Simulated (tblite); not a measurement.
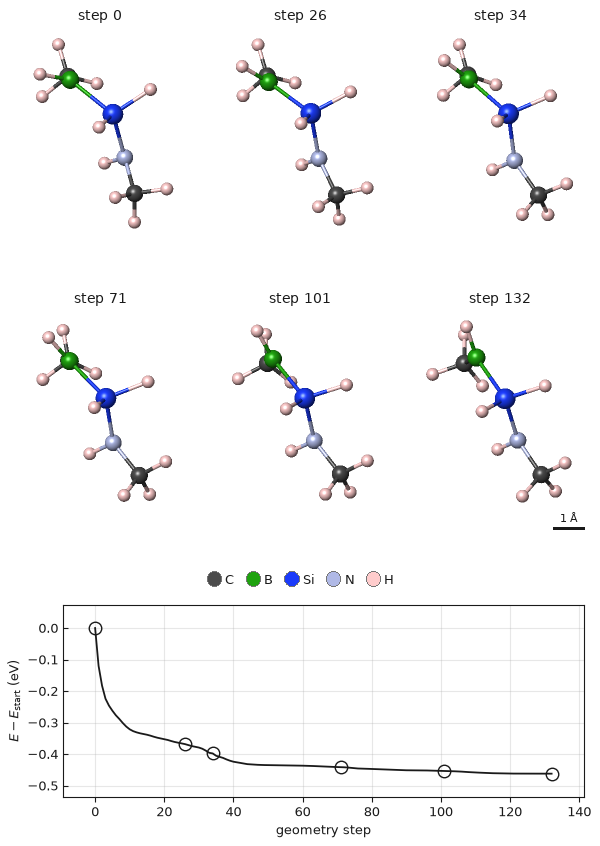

Frames of a relaxation of C2H10BNSi, marked on the history of the run. The picture is a ball-and-stick view, seen from a free direction.

These are results of GFN2-xTB geometry optimisation, gas phase (tblite 0.8.0), not measurements. 

> Describe the path.

The largest move after the best rigid fit is that of an H atom, 1.33 Å. Largest moves by element: H 1.33 Å, Si 0.31 Å, B 0.28 Å, N 0.27 Å, C 0.25 Å. Near-neighbour distances that change, for instance: H–N 1.047 → 1.009 Å, C–H 1.125 → 1.089 Å, B–C 1.598 → 1.569 Å, N–Si 1.756 → 1.729 Å. Among the angles between lasting bonds that change: Si–N–C 114.1° → 122.6°, B–Si–H 108.4° → 115.5°, H–C–H 113.5° → 106.6°. Among other motions, groups turn about B–Si by about 45°, N–Si by about 30°, C–N by about 30°. Over 132 geometry steps the energy falls by 0.462 eV. From step 0 to 26: an H atom moves most (0.32 Å), energy −0.368 eV. From step 26 to 34: an H atom moves most (0.42 Å), energy −0.030 eV. From step 34 to 71: an H atom moves most (0.25 Å), energy −0.044 eV. From step 71 to 101: an H atom moves most (0.34 Å), energy −0.012 eV. From step 101 to 132: an H atom moves most (0.32 Å), energy −0.008 eV.

```csv
step,"E − E(0), eV"
0,0.0000
1,-0.1201
2,-0.1827
3,-0.2242
4,-0.2461
5,-0.2623
6,-0.2768
7,-0.2884
8,-0.3012
9,-0.3125
10,-0.3212
16,-0.3414
23,-0.3614
29,-0.3769
36,-0.4086
42,-0.4278
49,-0.4346
55,-0.4356
61,-0.4369
68,-0.4401
74,-0.4435
81,-0.4475
87,-0.4505
93,-0.4514
100,-0.4533
106,-0.4555
113,-0.4597
119,-0.4616
126,-0.4618
132,-0.4620
```

Timing: the GFN2-xTB geometry optimisation behind this (15 atoms in its input) took 1.1 s of wall time on one thread of Arm Neoverse N1, with a peak memory of 0.18 GiB. The host was shared, so the time is rough.
